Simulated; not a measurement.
# CsZn2Se2: what a guessed cell relaxes into, part 3 of 4

The task: take a trial cell of CsZn2Se2 to zero force and stress.

DFT PBE, scalar-relativistic, plane waves, PAW. The steps go on from the part before.

### Step 4. Relaxation on the finer mesh

The end of the coarse run is made exact in the group found at a tolerance of 0.06 Å and reduced to its primitive cell.

The input, input.yaml:

```yaml
crystal:
  lattice:
    - [4.4219358244, 0.0, 0.0]
    - [-2.2109679122, 3.8295087578, 0.0]
    - [0.0, 0.0, 17.7129609395]
  atoms:
    - { symbol: Cs, position: [0.3333333333, 0.6666666667, 0.25] }
    - { symbol: Cs, position: [0.6666666667, 0.3333333333, 0.75] }
    - { symbol: Zn, position: [0.3333333333, 0.6666666667, 0.0547005269] }
    - { symbol: Zn, position: [0.6666666667, 0.3333333333, 0.9452994731] }
    - { symbol: Zn, position: [0.6666666667, 0.3333333333, 0.5547005269] }
    - { symbol: Zn, position: [0.3333333333, 0.6666666667, 0.4452994731] }
    - { symbol: Se, position: [0.3333333333, 0.6666666667, 0.9084130121] }
    - { symbol: Se, position: [0.6666666667, 0.3333333333, 0.0915869879] }
    - { symbol: Se, position: [0.6666666667, 0.3333333333, 0.4084130121] }
    - { symbol: Se, position: [0.3333333333, 0.6666666667, 0.5915869879] }
basis:
  ecutwfc: 420
kpoints:
  mp_grid: { grid: [12, 12, 2] }
hamiltonian:
  xc: pbe
scf:
  occupations: { method: gaussian, width: 0.1 }
output:
  forces: true
  stress: true
  eigenvalues: true
relax:
  adjacent_minimum: "off"
  f_tol: 0.01
  max_steps: 80
  cell: { stress_tol: 0.05 }
```

On the command line:

```
dft run input.yaml --threads 1 --pin off --max-ram 2560MiB --backend cpu --events-out ev --progress --plain --runs-dir out
```

What it wrote:

```text
Warning: RAYON_NUM_THREADS=1 ignored (pool sized by the plan → 1); use --threads N
[... 10 set-up lines as earlier in the session ...]
Crystal: 10 atoms, lattice volume = 299.948 Å³
Basis set: ecut = 420 eV, 5909 PW (Γ), exchange–correlation on 60×60×240 points (8 copies of the dense FFT grid, shifted against one another)
Bands: 78, of which v1, the nominal top of the filled ones, is band 65 counted from 1 (64 counted from 0)
[... 1 set-up line as earlier in the session ...]
Space group: P63/mmc (ITA 194), of the structure as read, at distance tolerance 6.7e-5 Å
k-points: 38 of 288
[... 10 set-up lines as earlier in the session ...]
SCF iter   1: F=—  HF=-46499.315912 eV  |F-HF|=—  |Δ(HF+E_count)|=         —  Δρ=2.39e-3  dr2=1.48e-1  ethr=1.77e-3  ⟨swp⟩=8.3  Hψ=13146  notcnv=0  defer=11
preconditioner: auto → LDOS  [metal: Δε(μ)=0.033 eV  Ē_g=9.732 eV  σ=0.100 eV  W_gap=0.18  n_scr=66 (ndim 8)  ℏωp=19.9 eV  f_vac=0.128  D(μ)=4.40/eV (n_scr^D=8)  β→1.0]
SCF iter   2: F=—  HF=-46499.298184 eV  |F-HF|=—  |Δ(HF+E_count)|=   1.77e-2  Δρ=2.02e-3  dr2=2.71e-2  ethr=1.14e-4  ⟨swp⟩=2.0  Hψ=4141  notcnv=0  defer=189
SCF iter   3: F=—  HF=-46499.292108 eV  |F-HF|=—  |Δ(HF+E_count)|=   6.08e-3  Δρ=6.85e-4  dr2=7.60e-3  ethr=2.08e-5  ⟨swp⟩=2.0  Hψ=4614  notcnv=0  defer=189
SCF iter   4: F=—  HF=-46499.290968 eV  |F-HF|=—  |Δ(HF+E_count)|=   1.14e-3  Δρ=3.19e-4  dr2=8.34e-4  ethr=5.85e-6  ⟨swp⟩=2.0  Hψ=3750  notcnv=0  defer=189
SCF iter   5: F=—  HF=-46499.290902 eV  |F-HF|=—  |Δ(HF+E_count)|=   6.55e-5  Δρ=2.18e-4  dr2=1.47e-4  ethr=6.41e-7  ⟨swp⟩=2.0  Hψ=4329  notcnv=0  defer=189
SCF iter   6: F=—  HF=-46499.290848 eV  |F-HF|=—  |Δ(HF+E_count)|=   5.40e-5  Δρ=3.39e-5  dr2=4.66e-6  ethr=1.13e-7  ⟨swp⟩=2.0  Hψ=4101  notcnv=0  defer=189
SCF iter   7: F=—  HF=-46499.290913 eV  |F-HF|=—  |Δ(HF+E_count)|=   6.51e-5  Δρ=9.25e-6  dr2=3.62e-7  ethr=3.59e-9  ⟨swp⟩=2.0  Hψ=4561  notcnv=0  defer=182
SCF iter   8: F=-46499.290914 eV  HF=-46499.290914 eV  |F-HF|=3.08e-8  |Δ(HF+E_count)|=   5.78e-7  Δρ=3.01e-6  dr2=4.58e-8  ethr=7.69e-11  ⟨swp⟩=11.2  Hψ=15813  notcnv=0
SCF 1 converged in 8 iterations: F = -46499.290914 eV  dr2 = 4.58e-8
relax step   1: F+E_penalty+E_count = -46499.29091399 eV  Δ(F+E_penalty+E_count) = +0.000e0 eV  max|allowed force component| = 2.263e-2 eV/Å  Δτ_max = 0.0000 Å  P = +0.088 GPa  Ω = 299.948 Å³  (8 SCF iters, dr2 threshold 1.00e-7 eV, accepted)
Crystal: 10 atoms, lattice volume = 301.182 Å³
[... 2 set-up lines as earlier in the session ...]
iter 1 solved again at ethr=8.86e-7 eV; its pass at ethr=3.10e-3 eV (dr2=1.15e-3 eV) is discarded
SCF iter   1: F=—  HF=-46499.293228 eV  |F-HF|=—  |Δ(HF+E_count)|=         —  Δρ=5.65e-4  dr2=1.19e-3  ethr=8.86e-7  ⟨swp⟩=2.0  Hψ=12374  notcnv=0
preconditioner: auto → LDOS  [metal: Δε(μ)=0.007 eV  Ē_g=9.801 eV  σ=0.100 eV  W_gap=0.04  n_scr=66 (ndim 8)  ℏωp=19.8 eV  f_vac=0.127  D(μ)=4.47/eV (n_scr^D=14)  β→1.0]
SCF iter   2: F=—  HF=-46499.293005 eV  |F-HF|=—  |Δ(HF+E_count)|=   2.24e-4  Δρ=3.11e-4  dr2=8.12e-4  ethr=8.86e-7  ⟨swp⟩=2.0  Hψ=5157  notcnv=0
SCF iter   3: F=—  HF=-46499.292833 eV  |F-HF|=—  |Δ(HF+E_count)|=   1.71e-4  Δρ=7.18e-5  dr2=3.94e-5  ethr=6.25e-7  ⟨swp⟩=2.0  Hψ=4620  notcnv=0
SCF iter   4: F=—  HF=-46499.292892 eV  |F-HF|=—  |Δ(HF+E_count)|=   5.86e-5  Δρ=2.23e-5  dr2=5.99e-6  ethr=3.03e-8  ⟨swp⟩=2.0  Hψ=4629  notcnv=0
SCF iter   5: F=—  HF=-46499.292893 eV  |F-HF|=—  |Δ(HF+E_count)|=   8.08e-7  Δρ=3.73e-5  dr2=2.42e-6  ethr=4.61e-9  ⟨swp⟩=2.4  Hψ=5465  notcnv=0
SCF iter   6: F=-46499.292892 eV  HF=-46499.292892 eV  |F-HF|=3.25e-8  |Δ(HF+E_count)|=   1.25e-6  Δρ=4.13e-6  dr2=5.64e-8  ethr=9.93e-11  ⟨swp⟩=3.9  Hψ=13143  notcnv=0
SCF 2 converged in 6 iterations: F = -46499.292892 eV  dr2 = 5.64e-8
relax step   2: F+E_penalty+E_count = -46499.29289158 eV  Δ(F+E_penalty+E_count) = -1.978e-3 eV  max|allowed force component| = 1.346e-2 eV/Å  Δτ_max = 0.0056 Å  P = +0.012 GPa  Ω = 301.182 Å³  energy of the carried Pulay correction = -2.122e-4 eV  (6 SCF iters, dr2 threshold 1.29e-7 eV, accepted)
Crystal: 10 atoms, lattice volume = 301.587 Å³
iter 1 solved again at ethr=4.84e-7 eV; its pass at ethr=3.10e-3 eV (dr2=6.29e-4 eV) is discarded
SCF iter   1: F=—  HF=-46499.293322 eV  |F-HF|=—  |Δ(HF+E_count)|=         —  Δρ=2.59e-4  dr2=6.78e-4  ethr=4.84e-7  ⟨swp⟩=2.0  Hψ=12125  notcnv=0
preconditioner: auto → LDOS  [metal: Δε(μ)=0.011 eV  Ē_g=9.798 eV  σ=0.100 eV  W_gap=0.06  n_scr=66 (ndim 8)  ℏωp=19.8 eV  f_vac=0.129  D(μ)=4.45/eV (n_scr^D=14)  β→1.0]
SCF iter   2: F=—  HF=-46499.293265 eV  |F-HF|=—  |Δ(HF+E_count)|=   5.71e-5  Δρ=1.99e-4  dr2=2.98e-4  ethr=4.84e-7  ⟨swp⟩=2.0  Hψ=4858  notcnv=0
SCF iter   3: F=—  HF=-46499.293188 eV  |F-HF|=—  |Δ(HF+E_count)|=   7.69e-5  Δρ=3.57e-5  dr2=2.77e-5  ethr=2.29e-7  ⟨swp⟩=2.0  Hψ=4627  notcnv=0
SCF iter   4: F=—  HF=-46499.293144 eV  |F-HF|=—  |Δ(HF+E_count)|=   4.35e-5  Δρ=1.74e-5  dr2=1.94e-6  ethr=2.13e-8  ⟨swp⟩=2.0  Hψ=3345  notcnv=0
SCF iter   5: F=—  HF=-46499.293250 eV  |F-HF|=—  |Δ(HF+E_count)|=   1.06e-4  Δρ=1.71e-5  dr2=6.48e-7  ethr=1.49e-9  ⟨swp⟩=2.0  Hψ=4264  notcnv=0
SCF iter   6: F=-46499.293250 eV  HF=-46499.293250 eV  |F-HF|=1.74e-8  |Δ(HF+E_count)|=   3.11e-7  Δρ=2.10e-6  dr2=1.06e-8  ethr=1.62e-11  ⟨swp⟩=3.5  Hψ=12702  notcnv=0
SCF 3 converged in 6 iterations: F = -46499.293250 eV  dr2 = 1.06e-8
relax step   3: F+E_penalty+E_count = -46499.29324986 eV  Δ(F+E_penalty+E_count) = -3.583e-4 eV  max|allowed force component| = 3.824e-3 eV/Å  Δτ_max = 0.0025 Å  P = -0.025 GPa  Ω = 301.587 Å³  energy of the carried Pulay correction = -2.816e-4 eV  (6 SCF iters, dr2 threshold 2.11e-8 eV, accepted)
Crystal: 10 atoms, lattice volume = 301.280 Å³
iter 1 solved again at ethr=1.96e-8 eV; its pass at ethr=3.10e-3 eV (dr2=2.54e-5 eV) is discarded
SCF iter   1: F=—  HF=-46499.293296 eV  |F-HF|=—  |Δ(HF+E_count)|=         —  Δρ=1.07e-4  dr2=2.39e-5  ethr=1.96e-8  ⟨swp⟩=3.3  Hψ=13428  notcnv=0
preconditioner: auto → LDOS  [metal: Δε(μ)=0.016 eV  Ē_g=9.799 eV  σ=0.100 eV  W_gap=0.09  n_scr=66 (ndim 8)  ℏωp=19.8 eV  f_vac=0.128  D(μ)=4.43/eV (n_scr^D=8)  β→1.0]
SCF iter   2: F=—  HF=-46499.293251 eV  |F-HF|=—  |Δ(HF+E_count)|=   4.49e-5  Δρ=4.33e-5  dr2=9.85e-6  ethr=1.84e-8  ⟨swp⟩=2.0  Hψ=4619  notcnv=0
SCF iter   3: F=—  HF=-46499.293349 eV  |F-HF|=—  |Δ(HF+E_count)|=   9.78e-5  Δρ=1.16e-5  dr2=1.08e-6  ethr=7.58e-9  ⟨swp⟩=2.0  Hψ=4614  notcnv=0
SCF iter   4: F=—  HF=-46499.293349 eV  |F-HF|=—  |Δ(HF+E_count)|=   1.70e-7  Δρ=4.87e-6  dr2=5.23e-8  ethr=8.32e-10  ⟨swp⟩=2.0  Hψ=5276  notcnv=0
SCF iter   5: F=—  HF=-46499.293349 eV  |F-HF|=—  |Δ(HF+E_count)|=   3.62e-8  Δρ=4.27e-6  dr2=4.58e-8  ethr=5.94e-12  ⟨swp⟩=5.6  Hψ=12155  notcnv=0
SCF iter   6: F=-46499.293349 eV  HF=-46499.293349 eV  |F-HF|=1.22e-9  |Δ(HF+E_count)|=   1.60e-8  Δρ=6.69e-7  dr2=3.31e-9  ethr=5.94e-12  ⟨swp⟩=3.0  Hψ=11658  notcnv=0
the search or the solves at the SCF's close seem to have found levels that the self-consistency loop had missed (the run counts 1). By its estimate they hold under 1e-12 electrons; where the run keeps them, the occupations were computed again with them
SCF 4 converged in 6 iterations: F = -46499.293349 eV  dr2 = 3.31e-9
relax step   4: F+E_penalty+E_count = -46499.29334907 eV  Δ(F+E_penalty+E_count) = -9.920e-5 eV  max|allowed force component| = 7.279e-3 eV/Å  Δτ_max = 0.0014 Å  P = +0.008 GPa  Ω = 301.280 Å³  energy of the carried Pulay correction = -2.290e-4 eV  (6 SCF iters, dr2 threshold 7.72e-9 eV, accepted)
Initial wavefunctions: pseudopotential atomic-orbital guess (no wavefunctions were taken with the density)
iter 1 solved again at ethr=4.33e-7 eV; its pass at ethr=3.10e-3 eV (dr2=5.63e-4 eV) is discarded
SCF iter   1: F=—  HF=-46499.287743 eV  |F-HF|=—  |Δ(HF+E_count)|=         —  Δρ=2.05e-4  dr2=8.30e-6  ethr=4.33e-7  ⟨swp⟩=3.0  Hψ=20294  notcnv=0
preconditioner: auto → LDOS  [metal: Δε(μ)=0.007 eV  Ē_g=9.800 eV  σ=0.100 eV  W_gap=0.04  n_scr=66 (ndim 8)  ℏωp=19.8 eV  f_vac=0.128  D(μ)=4.43/eV (n_scr^D=8)  β→1.0]
SCF iter   2: F=—  HF=-46499.293570 eV  |F-HF|=—  |Δ(HF+E_count)|=   5.83e-3  Δρ=1.47e-5  dr2=3.11e-6  ethr=6.38e-9  ⟨swp⟩=2.6  Hψ=4962  notcnv=0
SCF iter   3: F=—  HF=-46499.293564 eV  |F-HF|=—  |Δ(HF+E_count)|=   6.00e-6  Δρ=1.03e-5  dr2=5.85e-7  ethr=2.39e-9  ⟨swp⟩=2.9  Hψ=4673  notcnv=0
SCF iter   4: F=—  HF=-46499.293569 eV  |F-HF|=—  |Δ(HF+E_count)|=   5.49e-6  Δρ=1.06e-5  dr2=3.42e-7  ethr=4.50e-10  ⟨swp⟩=2.0  Hψ=4350  notcnv=0
SCF iter   5: F=—  HF=-46499.293569 eV  |F-HF|=—  |Δ(HF+E_count)|=   6.17e-8  Δρ=3.67e-6  dr2=6.48e-8  ethr=2.63e-10  ⟨swp⟩=2.0  Hψ=4290  notcnv=0
SCF iter   6: F=—  HF=-46499.293570 eV  |F-HF|=—  |Δ(HF+E_count)|=   6.74e-7  Δρ=1.05e-6  dr2=2.80e-9  ethr=4.99e-11  ⟨swp⟩=2.0  Hψ=4437  notcnv=0
SCF iter   7: F=—  HF=-46499.293570 eV  |F-HF|=—  |Δ(HF+E_count)|=   4.80e-8  Δρ=2.01e-7  dr2=1.20e-10  ethr=2.16e-12  ⟨swp⟩=2.0  Hψ=4611  notcnv=0
SCF iter   8: F=-46499.293570 eV  HF=-46499.293570 eV  |F-HF|=3.64e-11  |Δ(HF+E_count)|=  4.87e-10  Δρ=5.54e-8  dr2=1.20e-11  ethr=1.00e-12  ⟨swp⟩=5.3  Hψ=11499  notcnv=0
SCF 5 converged in 8 iterations: F = -46499.293570 eV  dr2 = 1.20e-11
relax step   5: F+E_penalty+E_count = -46499.29356993 eV  Δ(F+E_penalty+E_count) = -2.209e-4 eV  max|allowed force component| = 7.228e-3 eV/Å  Δτ_max = 0.0000 Å  P = +0.008 GPa  Ω = 301.280 Å³  stress off target by 1.12e-2 GPa  SCF on the basis re-selected at this cell (its energy is not comparable with the rows above)  (8 SCF iters)
basis re-selected at this cell: Δ(F+E_penalty+E_count) = -2.209e-4 eV, ΔP = -0.000 GPa vs the last step (what re-selecting the basis moved, of the pressure what is left beyond the Pulay correction that the steps carried, after the strain that the cell walked since its last selection, with what the two solves' SCF thresholds leave and, on support functions, any second-order correction that the steps lacked; it is no measure of the basis error at this ecutwfc). This SCF's stress stands 1.12e-2 GPa from its target on what of the cell is left free (relax.cell.stress_tol is 5.00e-2 GPa) and its largest allowed force component is 7.23e-3 eV/Å (relax.f_tol is 1.00e-2 eV/Å): within both
SCF converged after 8 iterations
Free energy (F): -46499.293570 eV
Harris-Foulkes:  -46499.293570 eV  (|F-HF|=3.64e-11)
Internal energy: -46499.271400 eV  (E = F + TS)
E sigma→0 (E₀):  -46499.282485 eV
Entropy (-TS):   -0.022170 eV (-2.217 meV/atom)
Fermi energy:    7.794256 eV
--- Per-component energies (eV) ---
  E_band       = -1703.740569
  E_kinetic    = 1280.398884
  E_local      = -23077.754469  (includes V_loc(G=0)·N_el)
  E_nonlocal   = 134.847091
  E_hartree    = 10782.744043
  E_xc         = -1312.392645
  E_vxc        = -850.744020  (∫ρ·V_xc dr)
  E_paw        = -25091.364333  (= ΣΔE_a)
  E_vpaw       = -755.972475  (= ΣTr[D̂ρ^β])
  E_aug_tail   = -0.003887  (compensation charges beyond the density's cutoff)
  E_ewald      = -9215.746084
  E_smearing   = -0.022170  (= −TS)
  E_closure    = -0.000000  (closes the sum)
  Σ components = -46499.293570   (vs F -46499.293570, Δ=0.00e0)
--- Forces (eV/Å), atoms counted from 1 ---
  atom   1  Cs     0.00000000     0.00000000     0.00000000
  atom   2  Cs     0.00000000    -0.00000000     0.00000000
  atom   3  Zn     0.00000000     0.00000000     0.00392567
  atom   4  Zn     0.00000000    -0.00000000    -0.00392567
  atom   5  Zn     0.00000000    -0.00000000     0.00392567
  atom   6  Zn    -0.00000000     0.00000000    -0.00392567
  atom   7  Se    -0.00000000     0.00000000    -0.00722769
  atom   8  Se    -0.00000000    -0.00000000     0.00722769
  atom   9  Se    -0.00000000    -0.00000000    -0.00722769
  atom  10  Se    -0.00000000     0.00000000     0.00722769
  max |Σ_I F_I| component: 4.05e-18 eV/Å
--- Stress (GPa, compression-positive) ---
        0.005964       0.000000       0.000000
        0.000000       0.005964       0.000000
        0.000000       0.000000       0.011150
  P = ⅓ Tr σ = 0.0077 GPa (0.077 kbar)
--- Band table (eV; the first three rows and the last of 38) ---
  k-point 0: bands = ["-41.0360", "-41.0360", "-41.0360", "-41.0360", "-41.0360", "-41.0360", "-41.0360", "-41.0360", "-41.0133", "-41.0133", "-41.0133", "-41.0133", "-41.0132", "-41.0132", "-41.0132", "-41.0132", "-41.0067", "-41.0067", "-41.0067", "-41.0067", "-16.0793", "-16.0793", "-6.8401", "-6.7887", "-6.3653", "-6.3011", "-2.9052", "-2.8987", "-2.6527", "-2.6527", "-2.6526", "-2.6526", "-0.4240", "-0.4240", "-0.4215", "-0.4215", "-0.3717", "-0.3717", "-0.3716", "-0.3716", "-0.3243", "-0.1902", "-0.1883", "-0.1883", "-0.1848", "-0.1848", "-0.1594", "-0.1398", "-0.0311", "-0.0311", "-0.0291", "-0.0291", "1.6939", "1.9113", "4.3126", "4.4588", "4.4588", "4.4780", "4.4780", "4.8519", "5.1333", "5.1333", "5.1450", "5.1450", "6.0894", "6.2424", "6.4211", "7.1422", "7.7994", "8.3634", "10.2170", "10.2170", "10.5371", "10.5371", "10.6084", "10.6084", "11.0098", "11.0098"]
  k-point 1: bands = ["-41.0360", "-41.0360", "-41.0360", "-41.0360", "-41.0360", "-41.0360", "-41.0360", "-41.0360", "-41.0133", "-41.0133", "-41.0133", "-41.0133", "-41.0132", "-41.0132", "-41.0132", "-41.0132", "-41.0067", "-41.0067", "-41.0067", "-41.0067", "-16.0793", "-16.0793", "-6.8161", "-6.8161", "-6.3316", "-6.3316", "-2.9020", "-2.9020", "-2.6526", "-2.6526", "-2.6526", "-2.6526", "-0.4228", "-0.4228", "-0.4228", "-0.4228", "-0.3717", "-0.3717", "-0.3717", "-0.3717", "-0.2644", "-0.2644", "-0.1866", "-0.1866", "-0.1866", "-0.1866", "-0.1442", "-0.1442", "-0.0301", "-0.0301", "-0.0301", "-0.0301", "1.8006", "1.8006", "4.4682", "4.4682", "4.4682", "4.4682", "4.5509", "4.5509", "5.1393", "5.1393", "5.1393", "5.1393", "6.2249", "6.2249", "6.6962", "6.6962", "8.1379", "8.1379", "10.3504", "10.3504", "10.3504", "10.3504", "10.7357", "10.7357", "10.7357", "10.7357"]
  k-point 2: bands = ["-41.0360", "-41.0360", "-41.0360", "-41.0360", "-41.0360", "-41.0360", "-41.0360", "-41.0360", "-41.0133", "-41.0133", "-41.0133", "-41.0133", "-41.0132", "-41.0132", "-41.0132", "-41.0132", "-41.0067", "-41.0067", "-41.0067", "-41.0067", "-16.0751", "-16.0751", "-6.8147", "-6.7663", "-6.3510", "-6.2917", "-2.9053", "-2.8948", "-2.7027", "-2.7006", "-2.6638", "-2.6636", "-0.4235", "-0.4212", "-0.4171", "-0.4144", "-0.3707", "-0.3678", "-0.3643", "-0.3642", "-0.3221", "-0.2251", "-0.1903", "-0.1866", "-0.1748", "-0.1613", "-0.1489", "-0.1430", "-0.0398", "-0.0392", "-0.0315", "-0.0294", "1.7347", "1.9144", "3.8310", "4.0101", "4.3799", "4.4039", "4.6158", "4.7254", "4.8839", "4.9463", "5.0876", "5.1069", "6.4562", "6.7075", "6.7563", "7.4235", "7.9251", "8.4091", "10.1133", "10.2697", "10.3233", "10.3912", "10.6588", "10.7253", "10.7642", "10.8937"]
  k-point 37: bands = ["-41.0360", "-41.0360", "-41.0360", "-41.0360", "-41.0360", "-41.0360", "-41.0360", "-41.0360", "-41.0133", "-41.0133", "-41.0133", "-41.0133", "-41.0133", "-41.0133", "-41.0132", "-41.0132", "-41.0066", "-41.0066", "-41.0066", "-41.0066", "-16.0083", "-16.0083", "-6.2619", "-6.2619", "-6.2380", "-6.2380", "-3.1320", "-3.1320", "-3.1048", "-3.1048", "-2.8986", "-2.8986", "-0.3103", "-0.3103", "-0.2836", "-0.2836", "-0.2828", "-0.2828", "-0.2461", "-0.2461", "-0.2433", "-0.2433", "-0.2424", "-0.2424", "-0.2354", "-0.2354", "-0.0654", "-0.0654", "-0.0358", "-0.0358", "-0.0336", "-0.0336", "1.5323", "1.5323", "1.7579", "1.7579", "2.5284", "2.5284", "3.7704", "3.7704", "4.0231", "4.0231", "4.2608", "4.2608", "9.3760", "9.3760", "9.4306", "9.4306", "9.5697", "9.5697", "9.9541", "9.9541", "10.0060", "10.0060", "10.7172", "10.7172", "11.5701", "11.5701"]
--- Relaxed structure (4 steps of the walk, 4 accepted, 1 SCFs on fresh bases) ---
  F+E_penalty+E_count = -46499.29356993 eV   max|allowed force component| = 7.228e-3 eV/Å   (the final SCF, on the basis selected at the relaxed cell)
  cell:  # Å, volume = 301.2805 Å³
    - [4.440937571474796, 6.626275214754442e-37, 0.0]
    - [-2.220468785737398, 3.8459647535179444, 0.0]
    - [0.0, 0.0, 17.639693770803333]
  atoms:
    - { symbol: Cs, position: [0.3333333333333333, 0.6666666666666666, 0.25] }
    - { symbol: Cs, position: [0.6666666666666666, 0.3333333333333333, 0.7500000000000001] }
    - { symbol: Zn, position: [0.3333333333333333, 0.6666666666666666, 0.05479398656278809] }
    - { symbol: Zn, position: [0.6666666666666666, 0.3333333333333333, 0.9452060134372122] }
    - { symbol: Zn, position: [0.6666666666666666, 0.3333333333333333, 0.5547939865627882] }
    - { symbol: Zn, position: [0.3333333333333333, 0.6666666666666666, 0.445206013437212] }
    - { symbol: Se, position: [0.3333333333333333, 0.6666666666666666, 0.9085201149254374] }
    - { symbol: Se, position: [0.6666666666666666, 0.3333333333333333, 0.09147988507456266] }
    - { symbol: Se, position: [0.6666666666666666, 0.3333333333333333, 0.4085201149254374] }
    - { symbol: Se, position: [0.3333333333333333, 0.6666666666666666, 0.5914798850745627] }
```

It took 5.1 min on 1 thread of Intel Xeon at 2.70GHz, shared host; peak memory 0.98 GiB.

Step by step:

```csv
step,E - E(step 1) (eV/cell),largest force component (eV/Å),pressure (GPa),volume (Å³)
1,0.0000,0.0226,0.09,299.95
2,-0.0020,0.0135,0.01,301.18
3,-0.0023,0.0038,-0.02,301.59
4,-0.0024,0.0073,0.01,301.28
5,-0.0027,0.0072,0.01,301.28
```

Step 1 is the start. Step 5 repeats the geometry before it on a plane-wave basis chosen anew for that cell, so its energy need not be comparable with the rows above.

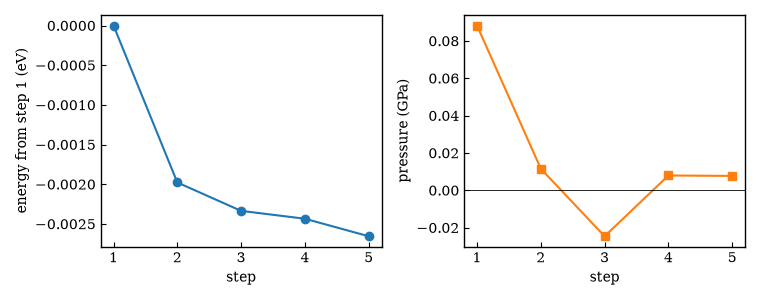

Energy and pressure along the relaxation.

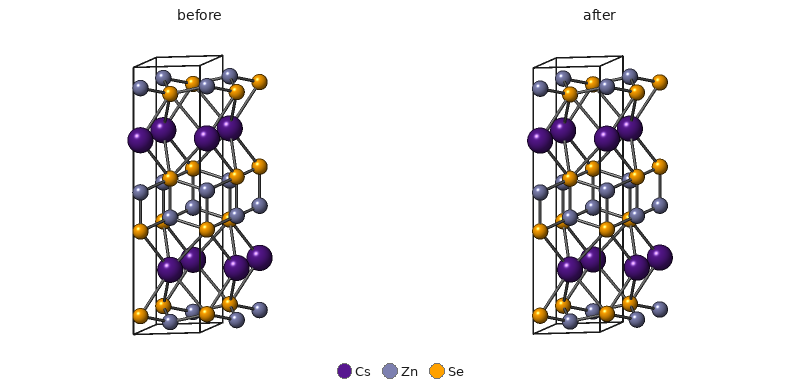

The structure before (left) and after (right) the relaxation, drawn at the same scale. The change is too small to see at this scale.

|  | before | after | change |
| --- | --- | --- | --- |
| a (Å) | 4.422 | 4.441 | +0.4 % |
| b (Å) | 4.422 | 4.441 | +0.4 % |
| c (Å) | 17.713 | 17.640 | -0.4 % |
| volume (Å³/atom) | 29.99 | 30.13 | +0.4 % |
| shortest distance (Å) | 2.591 | 2.580 | -0.4 % |
| space group (0.01 Å) | P6_3/mmc | P6_3/mmc | same |

The run keeps the 24 symmetry operations of the start, so it could not have lowered the symmetry.

[end of part 3 of 4]
